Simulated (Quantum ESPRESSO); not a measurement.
# 1T-BiTeI, 1 layer: a series in the field along the normal, part 2 of 4

Wanted: a table for 1T-BiTeI, 1 layer against the field along the normal, and what can be fitted to it.

Quantum ESPRESSO 7.5; plane-wave DFT, PBE, PseudoDojo fully relativistic norm-conserving pseudopotentials.

So far. Step 2 (Variable-cell relaxation of the reference):  The last row is no step: it is a fresh SCF in the final cell with a new plane-wave basis, +0 meV from the row before.

### Step 3. SCF with pw.x, 0 V/Å

The self-consistent run of this member.

Level of this step: plane-wave DFT, PBE, PseudoDojo fully relativistic norm-conserving pseudopotentials (Quantum ESPRESSO 7.5).

m0.scf.in

```
&control
  prefix = 'm0.scf'
  outdir = './out'
  pseudo_dir = './pseudo'
  calculation = 'scf'
  tprnfor = .true.
  tefield = .true.
  dipfield = .true.
/
&system
  ibrav = 0
  nat = 3
  ntyp = 3
  ecutwfc = 68
  ecutrho = 272
  occupations = 'smearing'
  smearing = 'fd'
  degauss = 0.002
  edir = 3
  emaxpos = 0.97
  eopreg = 0.04
  eamp = 0.0
  noncolin = .true.
  lspinorb = .true.
  nbnd = 44
/
&electrons
  conv_thr = 1e-09
  mixing_beta = 0.4
  electron_maxstep = 120
  mixing_mode = 'plain'
/
ATOMIC_SPECIES
  I   126.9045  I.dojo-fr-pbe-0.4-standard.upf
  Bi  208.9804  Bi.dojo-fr-pbe-0.4-standard.upf
  Te  127.6000  Te.dojo-fr-pbe-0.4-standard.upf
CELL_PARAMETERS angstrom
  4.34045449400000 0.00000000000000 0.00000000000000
  -2.17022724700000 3.75894385600000 0.00000000000000
  0.00000000000000 0.00000000000000 20.22564813900000
ATOMIC_POSITIONS crystal
  I   0.666666666700 0.333333333300 0.403895657600
  Bi  0.000000000000 0.000000000000 0.507030507500
  Te  0.333333333300 0.666666666700 0.592645463600
K_POINTS automatic
  6 6 1 0 0 0
```

Run with:

```sh
OMP_NUM_THREADS=1 mpirun -n 4 pw.x -nk 2 -in m0.scf.in > m0.scf.out
```

The log of the run:

```text
[banner, memory and clock lines left out]
Program PWSCF v.7.5 starts
[citation notice left out]

[...]
bravais-lattice index     =            0
     lattice parameter (alat)  =       8.2023  a.u.
     unit-cell volume          =    2226.8968 (a.u.)^3
     number of atoms/cell      =            3
     number of atomic types    =            3
     number of electrons       =        38.00
     number of Kohn-Sham states=           44
     kinetic-energy cutoff     =      68.0000  Ry
     charge density cutoff     =     272.0000  Ry
     scf convergence threshold =      1.0E-09
     mixing beta               =       0.4000
     number of iterations used =            8  plain     mixing
     Exchange-correlation= PBE
                           (   1   4   3   4   0   0   0)
     Non magnetic calculation with spin-orbit

[...]
PseudoPot. # 1 for I  read from file:
     ./pseudo/I.dojo-fr-pbe-0.4-standard.upf
     Pseudo is Norm-conserving + core correction, Zval =  7.0
     Generated using ONCVPSP code by D. R. Hamann
     Using radial grid of 1210 points, 10 beta functions with:
                l(1) =   0
                l(2) =   0
                l(3) =   1
                l(4) =   1
                l(5) =   1
                l(6) =   1
                l(7) =   2
                l(8) =   2
                l(9) =   2
               l(10) =   2

     PseudoPot. # 2 for Bi read from file:
     ./pseudo/Bi.dojo-fr-pbe-0.4-standard.upf
     Pseudo is Norm-conserving + core correction, Zval = 15.0
     Generated using ONCVPSP code by D. R. Hamann
     Using radial grid of 1562 points, 10 beta functions with:
                l(1) =   0
                l(2) =   0
                l(3) =   1
                l(4) =   1
                l(5) =   1
                l(6) =   1
                l(7) =   2
                l(8) =   2
                l(9) =   2
               l(10) =   2

     PseudoPot. # 3 for Te read from file:
     ./pseudo/Te.dojo-fr-pbe-0.4-standard.upf
     Pseudo is Norm-conserving + core correction, Zval = 16.0
     Generated using ONCVPSP code by D. R. Hamann
     Using radial grid of 1324 points, 10 beta functions with:
                l(1) =   0
                l(2) =   0
                l(3) =   1
                l(4) =   1
                l(5) =   1
                l(6) =   1
                l(7) =   2
                l(8) =   2
                l(9) =   2
               l(10) =   2

     atomic species   valence    mass     pseudopotential
     I                 7.00   126.90450     I ( 1.00)
     Bi               15.00   208.98040     Bi( 1.00)
     Te               16.00   127.60000     Te( 1.00)

     No symmetry found

[...]
number of k points=    20  Fermi-Dirac smearing, width (Ry)=  0.0020
[...]
Dense  grid:   168801 G-vectors     FFT dimensions: (  45,  45, 216)

     Initial potential from superposition of free atoms

     starting charge      37.9986, renormalised to      38.0000

     negative rho (up, down):  6.461E-05 0.000E+00

     Adding external electric field

     Computed dipole along edir(3) :
        Dipole               -0.0005 Ry au,         -0.0013 Debye
        Dipole field         -0.0000 Ry au,

        Potential amp.        0.0002 Ry
        Total length         36.6921 bohr

     Starting wfcs are   44 randomized atomic wfcs

     per-process dynamical memory:   256.5 Mb

     Self-consistent Calculation

     iteration #  1     ecut=    68.00 Ry     beta= 0.40
     Davidson diagonalization with overlap
     ethr =  1.00E-02,  avg # of iterations =  2.4

     Threshold (ethr) on eigenvalues was too large:
     Diagonalizing with lowered threshold

     Davidson diagonalization with overlap
     ethr =  1.90E-04,  avg # of iterations =  3.9

     negative rho (up, down):  3.438E-05 0.000E+00

     Adding external electric field

     Computed dipole along edir(3) :
        Dipole                0.1713 Ry au,          0.4354 Debye
        Dipole field          0.0010 Ry au,

        Potential amp.       -0.0709 Ry
        Total length         36.6921 bohr

     total energy              =    -399.36013810 Ry
     estimated scf accuracy    <       0.05837201 Ry

     iteration #  2     ecut=    68.00 Ry     beta= 0.40
[...]
negative rho (up, down):  2.610E-05 0.000E+00

[...]
Dipole               -0.0905 Ry au,         -0.2301 Debye
[...]
total energy              =    -399.36458761 Ry
     estimated scf accuracy    <       0.05180100 Ry

     iteration #  3     ecut=    68.00 Ry     beta= 0.40
[...]
negative rho (up, down):  2.111E-05 0.000E+00

[...]
Dipole                0.0801 Ry au,          0.2036 Debye
[...]
total energy              =    -399.36842780 Ry
     estimated scf accuracy    <       0.09266208 Ry

     iteration #  4     ecut=    68.00 Ry     beta= 0.40
[...]
negative rho (up, down):  6.167E-06 0.000E+00

[...]
Dipole                0.0828 Ry au,          0.2104 Debye
[...]
total energy              =    -399.37596570 Ry
     estimated scf accuracy    <       0.00223813 Ry

     iteration #  5     ecut=    68.00 Ry     beta= 0.40
[...]
negative rho (up, down):  5.402E-07 0.000E+00

[...]
Dipole                0.0762 Ry au,          0.1936 Debye
[...]
total energy              =    -399.37617328 Ry
     estimated scf accuracy    <       0.00024163 Ry

     iteration #  6     ecut=    68.00 Ry     beta= 0.40
[...]
negative rho (up, down):  4.126E-08 0.000E+00

[...]
Dipole                0.0775 Ry au,          0.1969 Debye
[...]
total energy              =    -399.37619866 Ry
     estimated scf accuracy    <       0.00001853 Ry

     iteration #  7     ecut=    68.00 Ry     beta= 0.40
[...]
Dipole                0.0770 Ry au,          0.1956 Debye
[...]
total energy              =    -399.37620097 Ry
     estimated scf accuracy    <       0.00000166 Ry

     iteration #  8     ecut=    68.00 Ry     beta= 0.40
[...]
Dipole                0.0765 Ry au,          0.1945 Debye
[...]
total energy              =    -399.37620122 Ry
     estimated scf accuracy    <       0.00000065 Ry

     iteration #  9     ecut=    68.00 Ry     beta= 0.40
[...]
Dipole                0.0766 Ry au,          0.1948 Debye
[...]
total energy              =    -399.37620131 Ry
     estimated scf accuracy    <       0.00000004 Ry

     iteration # 10     ecut=    68.00 Ry     beta= 0.40
[...]
Dipole                0.0767 Ry au,          0.1949 Debye
[...]
total energy              =    -399.37620132 Ry
     estimated scf accuracy    <          2.7E-09 Ry

     iteration # 11     ecut=    68.00 Ry     beta= 0.40
[...]
Dipole                0.0766 Ry au,          0.1946 Debye
[...]
End of self-consistent calculation

          k = 0.0000 0.0000 0.0000 ( 21209 PWs)   bands (ev):

   -38.3373 -38.3373 -38.3207 -38.3207 -36.8757 -36.8757 -36.8620 -36.8620
   -36.8538 -36.8538 -25.5273 -25.5273 -25.5173 -25.5173 -22.5495 -22.5495
   -22.5354 -22.5354 -22.5326 -22.5326 -14.1691 -14.1691 -12.8520 -12.8520
    -9.6003  -9.6003  -3.8773  -3.8773  -2.7820  -2.7820  -2.5686  -2.5686
    -2.1587  -2.1587  -1.8291  -1.8291  -1.6483  -1.6483  -0.7606  -0.7606
     0.7820   0.7820   1.3142   1.3142

          k = 0.0000 0.1925 0.0000 ( 21081 PWs)   bands (ev):

   -38.3371 -38.3371 -38.3206 -38.3206 -36.8754 -36.8754 -36.8619 -36.8619
   -36.8537 -36.8536 -25.5266 -25.5266 -25.5177 -25.5172 -22.5486 -22.5478
   -22.5370 -22.5368 -22.5318 -22.5314 -13.9746 -13.9735 -12.7339 -12.7291
    -9.7985  -9.7831  -4.3970  -4.0228  -3.8412  -3.5237  -2.8886  -2.8121
    -2.7381  -2.6490  -2.0952  -2.0422  -1.5637  -1.5248  -0.1616  -0.1358
     1.2338   1.2404   1.6061   1.6490

[...]
the Fermi energy is    -1.1247 ev

!    total energy              =    -399.37620132 Ry
     estimated scf accuracy    <          3.2E-10 Ry
     smearing contrib. (-TS)   =      -0.00000001 Ry
     internal energy E=F+TS    =    -399.37620131 Ry

     The total energy is F=E-TS. E is the sum of the following terms:
     one-electron contribution =   -1271.34504616 Ry
     hartree contribution      =     639.77552004 Ry
     xc contribution           =    -100.20733990 Ry
     ewald contribution        =     332.40063162 Ry
     electric field correction =       0.00003309 Ry

     convergence has been achieved in  11 iterations

     Forces acting on atoms (cartesian axes, Ry/au):

     atom    1 type  1   force =     0.00000003    0.00000010   -0.00729147
     atom    2 type  2   force =    -0.00000009   -0.00000016   -0.00164782
     atom    3 type  3   force =     0.00000007    0.00000007    0.00893929

     Total force =     0.011653     Total SCF correction =     0.000096

[...]
```

Wall time 4.4 min (4 MPI ranks of Arm Neoverse V1, shared host); peak memory 1.6 GiB.

Read from the output:

```
free energy                          : -5433.7900 eV
Fermi energy                         : -1.125 eV
dipole along the normal              : 0.04051 e·Å
valence top, on the run's zero       : -1.525 eV
conduction bottom, on the run's zero : -0.7606 eV
gap by band count                    : 0.7642 eV
```

### Step 4. Electrostatic potential, 0 V/Å

plot_num = 11 writes the bare and Hartree potential, from which vacuum levels or, in a crystal, the mean potential are read.

m0.pot.in

```
&inputpp
  prefix = 'm0.scf'
  outdir = './out'
  filplot = 'm0.pot.dat'
  plot_num = 11
/
```

Run with:

```sh
OMP_NUM_THREADS=1 mpirun -n 4 pp.x -in m0.pot.in > m0.pot.out
```

The log of the run:

```text
[banner, memory and clock lines left out]
Program POST-PROC v.7.5 starts

          URL

     ./out/m0.scf.save/

     IMPORTANT: XC functional enforced from input :
     Exchange-correlation= PBE
                           (   1   4   3   4   0   0   0)
     Any further DFT definition will be discarded
     Please, verify this is what you really want

     Adding external electric field

     Computed dipole along edir(3) :
        Dipole                0.0766 Ry au,          0.1946 Debye
        Dipole field          0.0004 Ry au,

        Potential amp.       -0.0317 Ry
        Total length         36.6921 bohr

     Calling punch_plot, plot_num =  11

     Adding external electric field

     Computed dipole along edir(3) :
        Dipole                0.0766 Ry au,          0.1946 Debye
        Dipole field          0.0004 Ry au,

        Potential amp.       -0.0317 Ry
        Total length         36.6921 bohr

     Writing data to file  m0.pot.dat
     Message from routine chdens:
     namelist plot not found or invalid, exiting
```

It took 1.1 s on 4 MPI ranks; peak memory 0.09 GiB; 4.2 s of CPU time.

Numbers from this step:

```
slope of the potential above                                          : 5.31e-5 eV/Å
upper vacuum line continued to the top atoms, over the valence top    : 5.403 eV
slope of the potential below                                          : -2.39e-5 eV/Å
lower vacuum line continued to the bottom atoms, over the valence top : 5.852 eV
vacuum level at the upper face over the valence top of the mesh       : 5.403 eV
vacuum level at the lower face over the valence top of the mesh       : 5.852 eV
```

Electrostatic potential energy of an electron, with the sawtooth; zero at the highest filled level of the SCF mesh. Table of potential energy, planar mean by z:

| z (Å) | potential energy, planar mean (eV) |
| --- | --- |
| 0 | 5.74 |
| 2 | 5.85 |
| 4 | 5.85 |
| 6 | 5.77 |
| 8 | -6.41 |
| 10 | -7.70 |
| 12 | -8.58 |
| 14 | 5.24 |
| 16 | 5.40 |
| 18 | 5.40 |
| 20 | 5.61 |

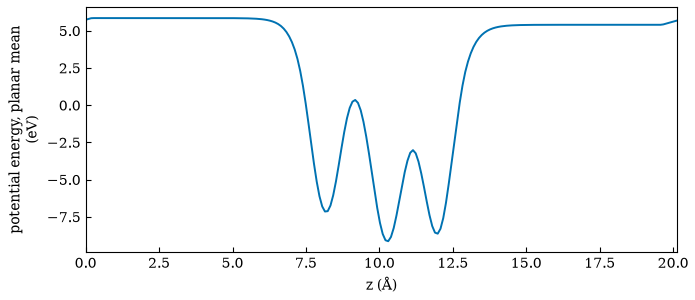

Potential energy, planar mean, plotted against z.

(Continued in part 3 of 4.)

[Logs are printed without paths, hosts, clocks, repeated set-up lines and the standing remarks that a program may print on its own settings, such as how far it seeks lower states.]

[Hosts, paths, dates, database ids (printed as entryN), source tags and the programs' standing remarks are cut or masked in the printed files.]

[Maps of the electrostatic potential energy from the unnamed code leave out the sawtooth potential of an applied field or a dipole correction, so their vacuum need not be flat; planar profiles and work functions include it.]
